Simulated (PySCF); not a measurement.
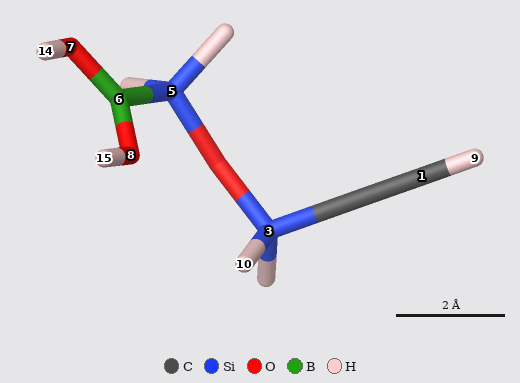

Fig. 1: The structure as given in the input (stick view, seen at a tilt; atoms are numbered from 1 in the order of the input).

# Run report: C$_{2}$H$_{7}$BO$_{3}$Si$_{2}$, NMR shielding calculation

The run: NMR shielding calculation of C$_{2}$H$_{7}$BO$_{3}$Si$_{2}$, SMILES C#C[SiH2]O[SiH2]B(O)O. Method and program: GIAO KT2/pcSseg-1 NMR shielding, non-relativistic, IEF-PCM chloroform (PySCF 2.14.0).

The geometry comes from this level: GFN2-xTB. Figures and captions count atoms from 1; the log counts them from 0 in places.

Input file:
```
{"job": {"xc": "KT2", "basis": "pcSseg-1", "solvent": "chloroform", "kind": "nmr", "pop": false}, "charge": 0, "multiplicity": 1}
C      3.709878     0.930079     0.596810
C      2.807465     0.150956     0.752401
Si     1.418679    -1.056763     0.993769
O      0.493639    -1.076878    -0.332420
Si    -0.608479    -0.499230    -1.389509
B     -2.127040     0.293958    -0.422735
O     -3.217992     0.690563    -1.125864
O     -2.055313     0.430538     0.923180
H      4.500329     1.611450     0.457580
H      0.630775    -0.634189     2.153960
H      1.946323    -2.419103     1.087926
H     -0.894289    -1.693957    -2.202532
H      0.143505     0.420172    -2.264405
H     -3.949194     1.076682    -0.634886
H     -2.802700     0.820742     1.384811
```

The first line tells a small driver script what to run in PySCF; the rest is the geometry in Å.

Run on 1 CPU thread, shared host.

Launch command:
```bash
OMP_NUM_THREADS=1 python <driver script> task.json out
```

Log:
```
coarse grid: 14104 points
cycle   1  E = -919.6822875526  dE =  1.105e+00  |g| = 1.378e+00  |ddm| = 3.687e+00
cycle   2  E = -918.5250018280  dE =  1.157e+00  |g| = 2.702e+00  |ddm| = 3.799e+00
cycle   3  E = -919.9998641862  dE = -1.475e+00  |g| = 3.891e-01  |ddm| = 3.243e+00
cycle   4  E = -920.0277952521  dE = -2.793e-02  |g| = 1.751e-01  |ddm| = 4.892e-01
cycle   5  E = -920.0323593586  dE = -4.564e-03  |g| = 7.908e-02  |ddm| = 1.463e-01
cycle   6  E = -920.0336942505  dE = -1.335e-03  |g| = 3.260e-02  |ddm| = 7.164e-02
cycle   7  E = -920.0339524317  dE = -2.582e-04  |g| = 9.176e-03  |ddm| = 2.638e-02
cycle   8  E = -920.0339728534  dE = -2.042e-05  |g| = 1.804e-03  |ddm| = 9.786e-03
cycle   9  E = -920.0339733874  dE = -5.339e-07  |g| = 1.172e-03  |ddm| = 2.151e-03
final grid: 128704 points
cycle  10  E = -920.1934547683  dE = -2.215e-04  |g| = 2.120e-02  |ddm| = 6.807e-02
cycle  11  E = -920.1933473307  dE =  1.074e-04  |g| = 3.053e-02  |ddm| = 3.916e-02
cycle  12  E = -920.1935156723  dE = -1.683e-04  |g| = 7.307e-03  |ddm| = 2.786e-02
cycle  13  E = -920.1935247419  dE = -9.070e-06  |g| = 1.878e-03  |ddm| = 7.149e-03
cycle  14  E = -920.1935255310  dE = -7.891e-07  |g| = 6.162e-04  |ddm| = 1.827e-03
cycle  15  E = -920.1935256259  dE = -9.492e-08  |g| = 1.598e-04  |ddm| = 5.497e-04
cycle  16  E = -920.1935256317  dE = -5.756e-09  |g| = 5.862e-05  |ddm| = 1.376e-04
cycle  17  E = -920.1935256323  dE = -6.410e-10  |g| = 1.485e-05  |ddm| = 4.180e-05
```

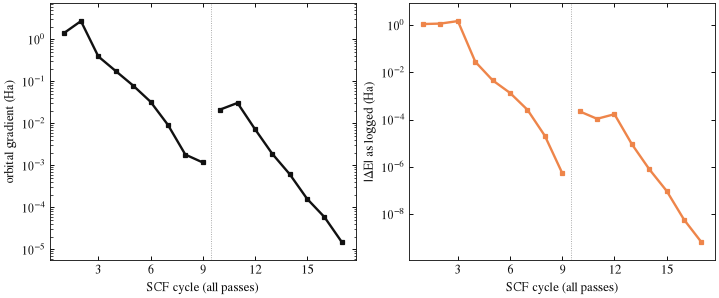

Fig. 2: Convergence of the self-consistent field: orbital gradient and size of the energy change against the SCF cycle. The dotted line marks the change from a coarse to the final integration grid. The first 9 cycles use a coarse grid, the final grid takes over at cycle 10, and the field converges after 17 cycles in all.

```
converged SCF energy = -920.1935256323

GIAO shielding tensors (ppm)
atom      isotropic    diamagn.    paramagn.     s11        s22        s33       span
  0 C       92.132     258.728    -166.596     13.344     18.511    244.541    231.197
  1 C      105.173     258.267    -153.095     10.738     19.548    285.231    274.493
  2 Si     415.357     883.269    -467.912    371.964    397.260    476.846    104.882
  3 O      324.054     400.501     -76.447    236.956    344.909    390.298    153.342
  4 Si     398.158     883.177    -485.019    332.760    367.077    494.637    161.877
  5 B       75.578     202.293    -126.714     63.362     67.997     95.375     32.013
  6 O      186.185     385.450    -199.266     74.657    232.738    251.160    176.503
  7 O      181.767     393.145    -211.378     74.112    226.130    245.061    170.949
  8 H       29.104      33.644      -4.540     24.109     24.205     38.997     14.887
  9 H       26.033      30.001      -3.968     22.282     25.637     30.181      7.899
 10 H       26.296      27.233      -0.937     22.578     24.729     31.582      9.004
 11 H       26.181      28.274      -2.093     22.294     25.280     30.969      8.675
 12 H       26.030      29.763      -3.732     22.261     25.503     30.327      8.067
 13 H       26.821      29.415      -2.594     21.865     22.633     35.965     14.099
 14 H       26.545      31.197      -4.652     21.762     22.199     35.675     13.913
```

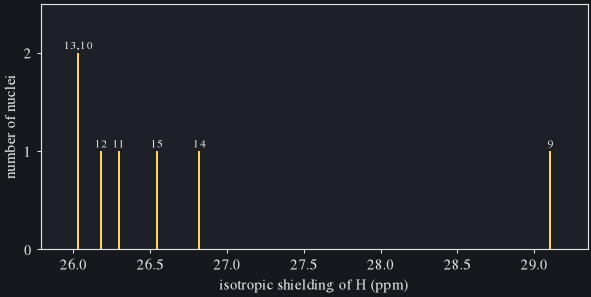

Fig. 3: Isotropic shieldings of the hydrogen nuclei in this fixed geometry, labelled by atom number; shielding grows to the right, so chemical shift grows to the left. The least shielded is H13 (26.0 ppm), the most shielded H9 (29.1 ppm).

Summary:

- outcome: converged
- total energy: −920.193526 hartree
- HOMO: −6.78 eV
- LUMO: −1.35 eV
- dipole moment: 4.52 D
- isotropic shielding, C: 92.1 to 105.2 ppm
- isotropic shielding, Si: 398.2 to 415.4 ppm
- isotropic shielding, O: 181.8 to 324.1 ppm
- isotropic shielding, B: 75.6 ppm
- isotropic shielding, H: 26.0 to 29.1 ppm
- wall time: 19 s
- peak memory: 0.87 GiB

Hardware: one thread of Arm Neoverse V1. The machine was shared with other jobs.
